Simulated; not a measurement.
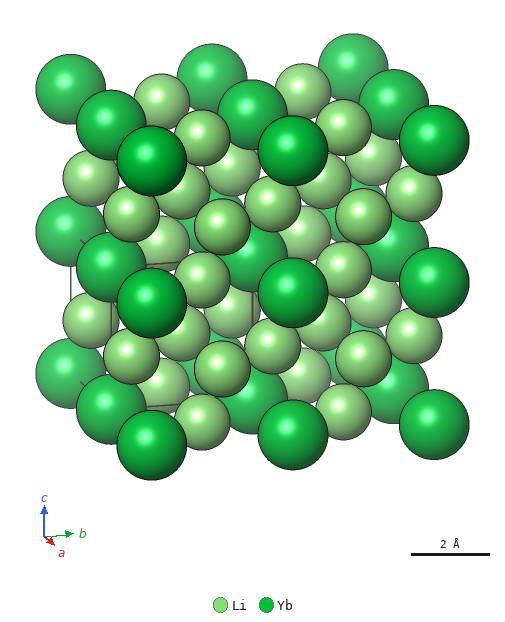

*The structure as given in the input (spheres-only view of the cell of the calculation, repeated 2 × 2 × 2, seen slightly off an axis).*

**Run report: Li$_{3}$Yb, single-point calculation**

- system: Li$_{3}$Yb (Pm-3m, 4 atoms in the cell)
- method: DFT, r2SCAN, paw_fr, spin-orbit coupling, Ueff = 4 eV on Yb f

The structure is a generated one, with these elements put on the sites of a known structure type; it need not be a known phase.

## Output
```
Li: projections on atomic orbitals take those of the free atom 1s2 2s1, of charge +0.00 (hamiltonian.pseudopotentials.projection_atoms); the dataset's partial waves leave at most 7.1e-14 of an orbital's norm unspanned inside its sphere
Yb: projections on atomic orbitals take those of the free atom [Kr 4d10] 4f14 5s2 5p6 5d0 6s2, of charge +0.00 (hamiltonian.pseudopotentials.projection_atoms); the dataset's partial waves leave at most 1.3e-4 of an orbital's norm unspanned inside its sphere
Engine: dft, x86_64-unknown-linux-gnu
Pseudopotentials: kind: paw_fr
Pseudopotential: Li, paw_fr, valence charge 3, recommended cutoff 500 eV (meta_gga), Li.paw#standard-fr
Pseudopotential: Yb, paw_fr, valence charge 24, recommended cutoff 500 eV (meta_gga), Yb.paw#standard-fr
Functional definition: r2SCAN
  parameter k0 = 0.174
  parameter k1 = 0.065
  parameter a1 = 4.9479
  exchange = r2scan_x(k0 = k0, k1 = k1, a1 = a1)
  correlation = r2scan_c
non-collinear run that drives no moment, with spin-orbit: no starting moment large enough to seed its density (crystal.atoms[].spin), no starting occupations that ask for one, no magnetisation constraint and no magnetic field, so the semilocal B_xc is pinned to zero
Crystal: 4 atoms, lattice volume = 53.908 Å³
Basis set: ecut = 500 eV, 1357 PW (Γ), exchange–correlation on 120×120×120 points (64 copies of the dense FFT grid, shifted against one another)
Bands: 42, of which v1, the nominal top of the filled ones, is band 33 counted from 1 (32 counted from 0)
Symmetry: 48 space group operations + 48 with time reversal
Magnetic group: BNS 221.93 (UNI 1595), of the structure as read, at distance tolerance 1.1e-3 Å
k-points: 10 of 125
Projection manifold: j_resolved (fully-relativistic pseudo-atomic orbitals)
Non-local potential: Li, projectors of the file, l = 0: 3, l = 1: 4, l = 2: 2
Non-local potential: Yb, projectors of the file, l = 0: 3, l = 1: 4, l = 2: 4, l = 3: 6
PAW form: soft (Blöchl's): semilocal exchange-correlation on the pseudo side does not see the compensation charge
PAW frozen core: Yb, regenerated for the run's functional (the file was generated under x = pbe(κ = 0.804, μ = 0.2195149727645171), c = pbe(β = 0.06672455060314922))
PAW one-centre angular grid: Li, 302 points (default); XC on 329 of its mesh's 2665 points in the sphere
PAW one-centre angular grid: Yb, 2702 points (default); XC on 224 Gauss nodes
Initial density: superposition of atomic densities (chi_scale 0.1, normalization cell)
Initial wavefunctions: pseudopotential atomic-orbital guess
Functional: x = r2scan, c = r2scan; τ floored in thin density (d = 2e-4 eV/Å³)
iter 1 solved again at ethr=3.07e-4 eV; its pass at ethr=3.10e-3 eV (dr2=1.01e-1 eV) is discarded
SCF iter   1: F=—  HF=-14393.037206 eV  |F-HF|=—  |Δ(HF+E_count)|=         —  Δρ=1.47e-2  dr2=9.86e-2  dr2_τ=5.23e-3  dr2_m=0.00e0 (ungated)  ethr=3.07e-4  |M|=0.00e0 ∫|m|=0.00e0 μB  |m|>n=0.0e0 m-floor=0.0e0 τ_xc=0.0e0  β_m=0.70  ⟨swp⟩=1.0  Hψ=2484  notcnv=0
preconditioner: auto → Kerker (q_TF=auto, 2.514 Å⁻¹)  [metal: Δε(μ)=0.025 eV  Ē_g=7.409 eV  σ=0.100 eV  W_gap=0.06  n_scr=18 (ndim 8)  ℏωp=24.3 eV  f_vac=0.000  D(μ)=4.74/eV (n_scr^D=56)]
spin=Noncollinear: Kerker preconditioning applied to the charge; magnetization (m_x, m_y, m_z) channels mix plain (no charge-response kernel on spin).
SCF iter   2: F=—  HF=-14393.743156 eV  |F-HF|=—  |Δ(HF+E_count)|=   7.06e-1  Δρ=1.28e-1  dr2=7.76e0  dr2_τ=1.44e-3  dr2_m=0.00e0 (ungated)  ethr=2.99e-4  |M|=0.00e0 ∫|m|=0.00e0 μB  |m|>n=0.0e0 m-floor=0.0e0 τ_xc=0.0e0  β_m=0.70  ⟨swp⟩=3.5  Hψ=970  notcnv=0  κ⁻¹=1.0e0(r=1)
SCF iter   3: F=—  HF=-14393.487537 eV  |F-HF|=—  |Δ(HF+E_count)|=   2.56e-1  Δρ=5.24e-2  dr2=1.33e0  dr2_τ=5.36e-4  dr2_m=0.00e0 (ungated)  ethr=2.99e-4  |M|=0.00e0 ∫|m|=0.00e0 μB  |m|>n=0.0e0 m-floor=0.0e0 τ_xc=0.0e0  β_m=0.70  ⟨swp⟩=2.0  Hψ=744  notcnv=0  κ⁻¹=3.9e-3(r=2)
SCF iter   4: F=—  HF=-14393.571225 eV  |F-HF|=—  |Δ(HF+E_count)|=   8.37e-2  Δρ=2.95e-2  dr2=3.58e-1  dr2_τ=1.77e-3  dr2_m=0.00e0 (ungated)  ethr=2.99e-4  |M|=0.00e0 ∫|m|=0.00e0 μB  |m|>n=0.0e0 m-floor=0.0e0 τ_xc=0.0e0  β_m=0.70  ⟨swp⟩=3.4  Hψ=1032  notcnv=0  κ⁻¹=2.0e-4(r=3)
SCF iter   5: F=—  HF=-14393.431790 eV  |F-HF|=—  |Δ(HF+E_count)|=   1.39e-1  Δρ=1.63e-2  dr2=1.12e-1  dr2_τ=1.33e-4  dr2_m=0.00e0 (ungated)  ethr=2.99e-4  |M|=0.00e0 ∫|m|=0.00e0 μB  |m|>n=0.0e0 m-floor=0.0e0 τ_xc=0.0e0  β_m=0.70  ⟨swp⟩=2.0  Hψ=758  notcnv=0  κ⁻¹=8.7e-5(r=4)
SCF iter   6: F=—  HF=-14393.409419 eV  |F-HF|=—  |Δ(HF+E_count)|=   2.24e-2  Δρ=1.00e-2  dr2=4.44e-2  dr2_τ=3.45e-5  dr2_m=0.00e0 (ungated)  ethr=2.99e-4  |M|=0.00e0 ∫|m|=0.00e0 μB  |m|>n=0.0e0 m-floor=0.0e0 τ_xc=0.0e0  β_m=0.70  ⟨swp⟩=1.9  Hψ=492  notcnv=0  κ⁻¹=1.7e-5(r=5)
SCF iter   7: F=—  HF=-14393.398379 eV  |F-HF|=—  |Δ(HF+E_count)|=   1.10e-2  Δρ=2.64e-3  dr2=3.57e-3  dr2_τ=5.34e-6  dr2_m=0.00e0 (ungated)  ethr=1.34e-4  |M|=0.00e0 ∫|m|=0.00e0 μB  |m|>n=0.0e0 m-floor=0.0e0 τ_xc=0.0e0  β_m=0.70  ⟨swp⟩=2.0  Hψ=724  notcnv=0  κ⁻¹=1.0e-6(r=6)
SCF iter   8: F=—  HF=-14393.398408 eV  |F-HF|=—  |Δ(HF+E_count)|=   2.93e-5  Δρ=2.44e-3  dr2=3.01e-3  dr2_τ=3.00e-6  dr2_m=0.00e0 (ungated)  ethr=1.08e-5  |M|=0.00e0 ∫|m|=0.00e0 μB  |m|>n=0.0e0 m-floor=0.0e0 τ_xc=0.0e0  β_m=0.70  ⟨swp⟩=1.0  Hψ=428  notcnv=0  κ⁻¹=6.7e-8(r=7)
SCF iter   9: F=—  HF=-14393.398579 eV  |F-HF|=—  |Δ(HF+E_count)|=   1.71e-4  Δρ=2.69e-3  dr2=3.49e-3  dr2_τ=7.25e-7  dr2_m=0.00e0 (ungated)  ethr=9.12e-6  |M|=0.00e0 ∫|m|=0.00e0 μB  |m|>n=0.0e0 m-floor=0.0e0 τ_xc=0.0e0  β_m=0.70  ⟨swp⟩=1.0  Hψ=420  notcnv=0  κ⁻¹=1.8e-8(r=7)
SCF iter  10: F=—  HF=-14393.398361 eV  |F-HF|=—  |Δ(HF+E_count)|=   2.18e-4  Δρ=2.08e-3  dr2=2.09e-3  dr2_τ=4.08e-7  dr2_m=0.00e0 (ungated)  ethr=9.12e-6  |M|=0.00e0 ∫|m|=0.00e0 μB  |m|>n=0.0e0 m-floor=0.0e0 τ_xc=0.0e0  β_m=0.70  ⟨swp⟩=1.0  Hψ=420  notcnv=0  κ⁻¹=2.3e-8(r=7)
SCF iter  11: F=—  HF=-14393.398126 eV  |F-HF|=—  |Δ(HF+E_count)|=   2.36e-4  Δρ=8.95e-4  dr2=3.51e-4  dr2_τ=1.86e-7  dr2_m=0.00e0 (ungated)  ethr=6.32e-6  |M|=0.00e0 ∫|m|=0.00e0 μB  |m|>n=0.0e0 m-floor=0.0e0 τ_xc=0.0e0  β_m=0.70  ⟨swp⟩=1.0  Hψ=420  notcnv=0  κ⁻¹=3.2e-8(r=7)
SCF iter  12: F=—  HF=-14393.398052 eV  |F-HF|=—  |Δ(HF+E_count)|=   7.34e-5  Δρ=2.35e-4  dr2=2.44e-5  dr2_τ=2.13e-8  dr2_m=0.00e0 (ungated)  ethr=1.06e-6  |M|=0.00e0 ∫|m|=0.00e0 μB  |m|>n=0.0e0 m-floor=0.0e0 τ_xc=0.0e0  β_m=0.70  ⟨swp⟩=2.0  Hψ=572  notcnv=0  κ⁻¹=7.6e-8(r=7)
SCF iter  13: F=—  HF=-14393.398049 eV  |F-HF|=—  |Δ(HF+E_count)|=   3.17e-6  Δρ=3.96e-6  dr2=8.36e-9  dr2_τ=1.63e-9  dr2_m=0.00e0 (ungated)  ethr=3.03e-10  |M|=0.00e0 ∫|m|=0.00e0 μB  |m|>n=0.0e0 m-floor=0.0e0 τ_xc=0.0e0  β_m=0.70  ⟨swp⟩=7.9  Hψ=2847  notcnv=0  κ⁻¹=1.5e-7(r=7)
SCF iter  14: F=—  HF=-14393.398049 eV  |F-HF|=—  |Δ(HF+E_count)|=   6.17e-8  Δρ=2.14e-5  dr2=2.10e-7  dr2_τ=2.40e-10  dr2_m=0.00e0 (ungated)  ethr=2.53e-11  |M|=0.00e0 ∫|m|=0.00e0 μB  |m|>n=0.0e0 m-floor=0.0e0 τ_xc=0.0e0  β_m=0.70  ⟨swp⟩=2.0  Hψ=780  notcnv=0  κ⁻¹=2.8e-8(r=7)
SCF iter  15: F=-14393.398049 eV  HF=-14393.398049 eV  |F-HF|=3.70e-8  |Δ(HF+E_count)|=   4.18e-8  Δρ=6.98e-6  dr2=2.13e-8  dr2_τ=5.03e-11  dr2_m=0.00e0 (ungated)  ethr=2.53e-11  |M|=0.00e0 ∫|m|=0.00e0 μB  |m|>n=0.0e0 m-floor=0.0e0 τ_xc=0.0e0  ⟨swp⟩=5.0  Hψ=2391  notcnv=0
SCF 1 converged in 15 iterations: F = -14393.398049 eV  dr2 = 2.13e-8
  greatest PAW one-centre occupation: 0.999 electrons in one spin orbital (limit 2), on the Li atom at site 2 (counted from 0), in its partial waves of l = 0
```

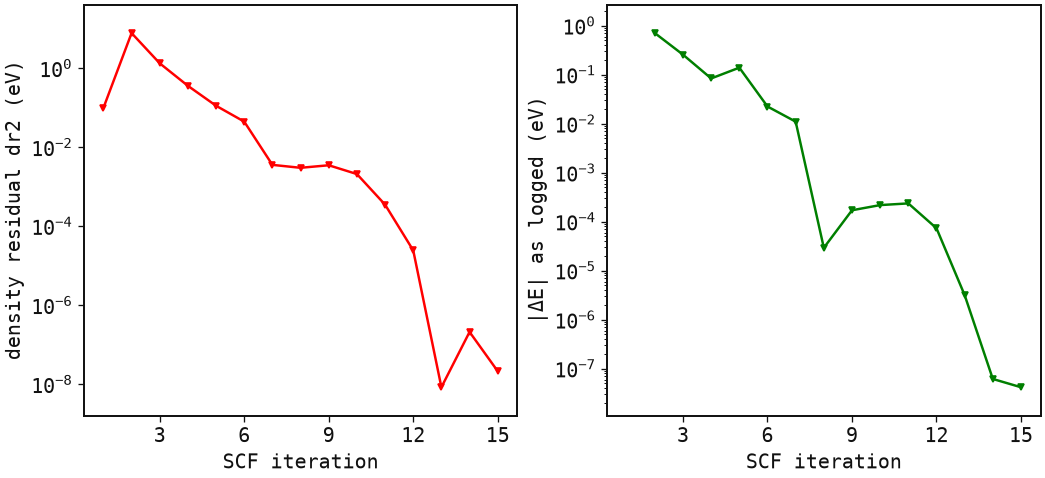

*Convergence of the self-consistent field: density residual dr2 and size of the energy change against the SCF iteration.*

The residual falls unevenly and jumps up by a factor of two or more 2 times on the way down.

```
SCF converged after 15 iterations
Stability not checked: this state was not tested for a lower state beside it, because the mixer in use, unlike msr1, does not test its closes by its own steps (another_mixer; see scf.mixing.algorithm and scf.lower_state_search)
Magnetization: |M| = 0.0000 μB,  M = (+0.0000, +0.0000, +0.0000) μB
Absolute magnetization: 0.0000 μB (∫|m|)
  site 0: m = (+0.0000, +0.0000, +0.0000) μB, |m| = 0.0000 μB  (R = 1.10 Å)
  site 1: m = (+0.0000, +0.0000, +0.0000) μB, |m| = 0.0000 μB  (R = 1.10 Å)
  site 2: m = (+0.0000, +0.0000, +0.0000) μB, |m| = 0.0000 μB  (R = 1.10 Å)
  site 3: m = (+0.0000, +0.0000, +0.0000) μB, |m| = 0.0000 μB  (R = 1.10 Å)
Free energy (F): -14393.398049 eV
Harris-Foulkes:  -14393.398049 eV  (|F-HF|=3.70e-8)
Internal energy: -14393.259327 eV  (E = F + TS)
E sigma→0 (E₀):  -14393.328688 eV
Entropy (-TS):   -0.138722 eV (-34.680 meV/atom)
Fermi energy:    10.043957 eV
--- Per-component energies (eV) ---
  E_band       = -242.166658
  E_kinetic    = 439.901008
  E_local      = -6849.177533  (includes V_loc(G=0)·N_el)
  E_nonlocal   = 447.542770
  E_hartree    = 2971.685747
  E_xc         = -195.984903
  E_vxc        = -279.662279  (∫ρ·V_xc dr)
  E_hubbard    = 0.238342  (on-site DFT+U / exact-exchange correction)
  E_vhub       = -27.281584  (the Hubbard potential's part of the band-sum identity)
  E_paw        = -7407.919900  (= ΣΔE_a)
  E_vpaw       = 66.054635  (= ΣTr[D̂ρ^β])
  E_aug_tail   = -0.000327  (compensation charges beyond the density's cutoff)
  E_vtau       = 17.100551  (kinetic-family band-sum trace: ∫τ·v_τ [+ j·A + Jᵃ·Aᵃ] dr)
  E_ewald      = -3800.389438
  E_core_change = 0.844906  (= ΣΔE_core)
  E_smearing   = -0.138722  (= −TS)
  E_closure    = 0.000000  (closes the sum)
  Σ components = -14393.398049   (vs F -14393.398049, Δ=0.00e0)
--- Hubbard shell moments (per corrected site; Tr N, ν in electrons; μ in μ_B) ---
  shell 0: Tr N=13.8792  μ_S=(-0.0000, -0.0000, +0.0000)  μ_L=(-0.0000, -0.0000, -0.0000)  μ=(-0.0000, -0.0000, -0.0000)  ν=0.0155 (axis n/a)
--- Forces (eV/Å), atoms counted from 1 ---
  atom   1  Li    -0.00000000    -0.00000000     0.00000000
  atom   2  Li     0.00000000    -0.00000000     0.00000000
  atom   3  Li    -0.00000000    -0.00000000     0.00000000
  atom   4  Yb     0.00000000    -0.00000000     0.00000000
  max |Σ_I F_I| component: 3.91e-29 eV/Å
--- Stress (GPa, compression-positive) ---
       28.085220      -0.000000       0.000000
       -0.000000      28.085220       0.000000
        0.000000       0.000000      28.085220
  P = ⅓ Tr σ = 28.0852 GPa (280.852 kbar)
--- Band table (eV; the first three rows and the last of 10) ---
  k-point 0: bands = ["-42.4328", "-42.4328", "-37.8030", "-37.8030", "-37.7195", "-37.7195", "-37.7195", "-37.7195", "-18.7522", "-18.7522", "-12.6808", "-12.6808", "-12.6808", "-12.6808", "4.5628", "4.5628", "7.5990", "7.5990", "7.5990", "7.5990", "7.6166", "7.6166", "8.9215", "8.9215", "8.9215", "8.9215", "8.9218", "8.9218", "8.9831", "8.9831", "10.2619", "10.2619", "10.2619", "10.2619", "12.2896", "12.2896", "12.6720", "12.6720", "12.6720", "12.6720", "14.9475", "14.9475"]
  k-point 1: bands = ["-42.4299", "-42.4299", "-37.7972", "-37.7972", "-37.7269", "-37.7269", "-37.7196", "-37.7196", "-18.7611", "-18.7611", "-12.7290", "-12.7290", "-12.6714", "-12.6714", "4.9598", "4.9598", "7.6041", "7.6041", "7.6076", "7.6076", "7.6217", "7.6217", "8.8985", "8.8985", "8.9401", "8.9401", "8.9485", "8.9485", "8.9842", "8.9842", "9.6799", "9.6799", "10.1105", "10.1105", "11.8005", "11.8005", "11.9605", "11.9605", "12.7089", "12.7089", "15.1420", "15.1420"]
  k-point 2: bands = ["-42.4252", "-42.4252", "-37.7838", "-37.7838", "-37.7429", "-37.7429", "-37.7199", "-37.7199", "-18.7758", "-18.7758", "-12.8050", "-12.8050", "-12.6563", "-12.6563", "5.8930", "5.8930", "7.5976", "7.5976", "7.6141", "7.6141", "7.6386", "7.6386", "8.1045", "8.1045", "8.9409", "8.9409", "8.9713", "8.9713", "9.0240", "9.0240", "9.0530", "9.0530", "9.8799", "9.8799", "11.0232", "11.0232", "11.0943", "11.0943", "14.7393", "14.7393", "15.3929", "15.3929"]
  k-point 9: bands = ["-42.4135", "-42.4135", "-37.7539", "-37.7539", "-37.7453", "-37.7453", "-37.7453", "-37.7453", "-18.8350", "-18.8350", "-12.8617", "-12.8617", "-12.8593", "-12.8593", "7.4284", "7.4284", "7.6216", "7.6216", "7.6312", "7.6312", "8.2082", "8.2082", "8.8263", "8.8263", "8.9750", "8.9750", "8.9895", "8.9895", "9.1791", "9.1791", "9.8662", "9.8662", "10.3881", "10.3881", "10.4567", "10.4567", "10.8424", "10.8424", "11.1010", "11.1010", "11.9514", "11.9514"]
Occupation matrices written to [file]
```

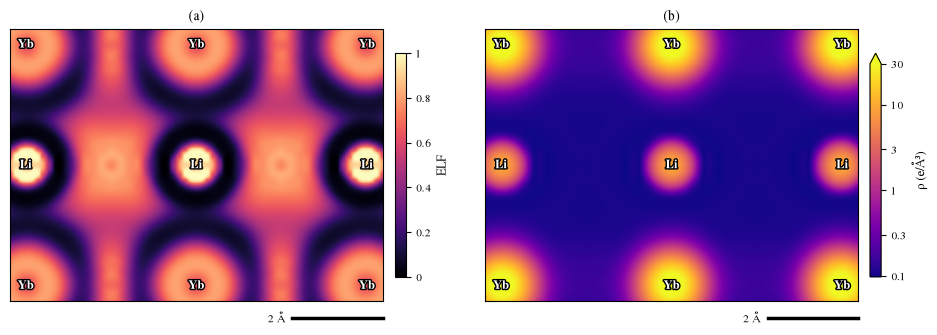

*(a) ELF; (b) valence charge density (pseudo) on the (110) plane of the conventional cell.*

Atoms in the plane: Li and Yb. Li–Yb (2.67 Å): the density is about 0.16 e/Å³ at the midpoint; the ELF is about 0.10 at the midpoint; no shared electron pair. Away from the nuclei the density in this plane falls to 0.1 e/Å³ at its lowest.  The strong features right at Li and Yb lie inside the PAW spheres (semicore, d or f shells) and say nothing about bonding. Core electrons are frozen (PAW), so the fields are smoothed inside the atomic spheres.

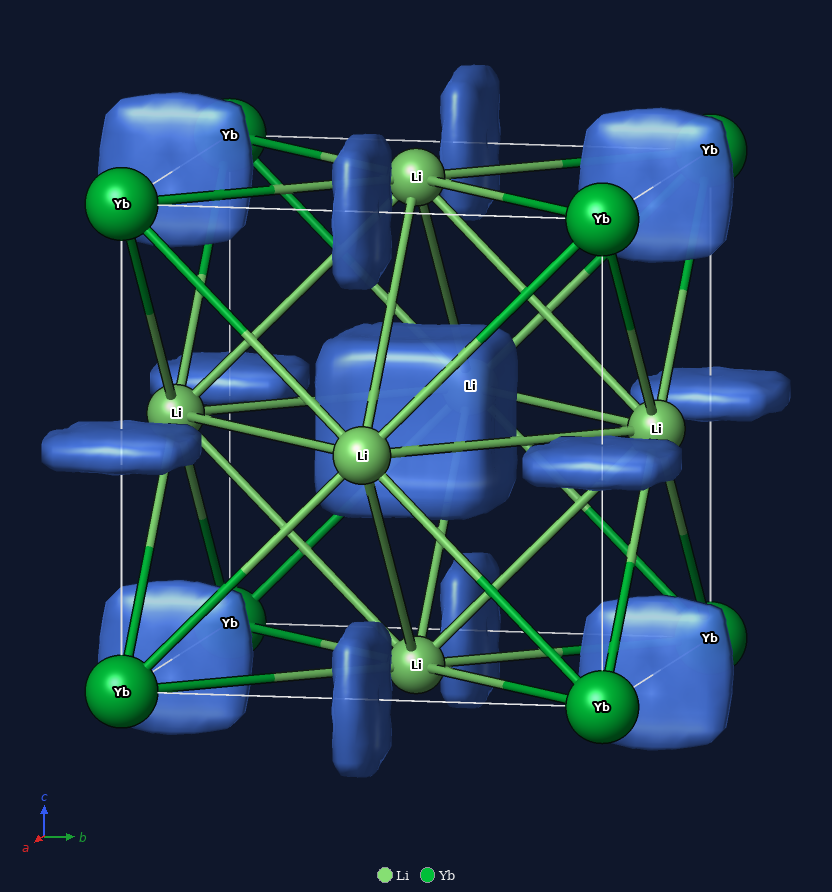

*Isosurface of the ELF at 0.65 (blue), seen slightly off an axis. Core shells and regions of very low density are left out. Sticks mark near contacts. The outline is the cell set on symmetry axes.*

Profiles from the grid: Li–Li (2.67 Å): the ELF is about 0.55 at the midpoint (nearly free electrons, as in a simple metal). Li–Yb (2.67 Å): the ELF is about 0.10 at the midpoint; no shared electron pair.

The run was set up as follows.

## Input file
```yaml
crystal:
  lattice:
    - [3.77761723, 0.0, 0.0]
    - [0.0, 3.77761723, 0.0]
    - [0.0, 0.0, 3.77761723]
  atoms:
    - { symbol: Li, position: [0.0, 0.5, 0.5] }
    - { symbol: Li, position: [0.5, 0.0, 0.5] }
    - { symbol: Li, position: [0.5, 0.5, 0.0] }
    - { symbol: Yb, position: [0.0, 0.0, 0.0] }
  symmetry: { tolerance: 0.0003 }
kpoints:
  mp_grid: { grid: [5, 5, 5], shift: [0, 0, 0] }
magnetization:
  noncollinear: true
  spin_orbit: true
scf:
  occupations: { method: fermi_dirac }
  mixing: { algorithm: anderson, beta: 0.7, ndim: 8 }
hamiltonian:
  pseudopotentials: { kind: paw_fr }
  xc: r2scan
  hubbard: { sites: [{ species: Yb, l: f, u_eff: 4.0 }], double_counting: fll }
basis:
  ecutwfc: 500
output:
  forces: true
  stress: true
  eigenvalues: true
  write_density: true
  write_potential: true
  elf: true
  volumetric_format: npy
```

Command:
```bash
dft run input.yaml --threads 1 --pin off --max-ram 2560MiB --backend cpu --events-out ev --progress --plain --runs-dir out
```

## Results in brief

| quantity | value |
| --- | --- |
| outcome | converged |
| space group (tolerance 0.01 Å) | Pm-3m (221) |
| electrons treated | 33 |
| free energy | −14393.3980 eV |
| Fermi energy | 10.044 eV |
| net moment of the cell | 0.00 μB |
| integrated absolute moment | 0.00 μB |
| pressure | 28.09 GPa |
| largest force (length of the vector) | under 0.001 eV/Å |
| hardware | 1 thread of an x86-64 CPU, shared host |
| wall time | 33 s |
| peak memory | 0.77 GiB |

## Remarks

The cell is under a pressure of 28 GPa at this level, so it is not at its equilibrium volume.
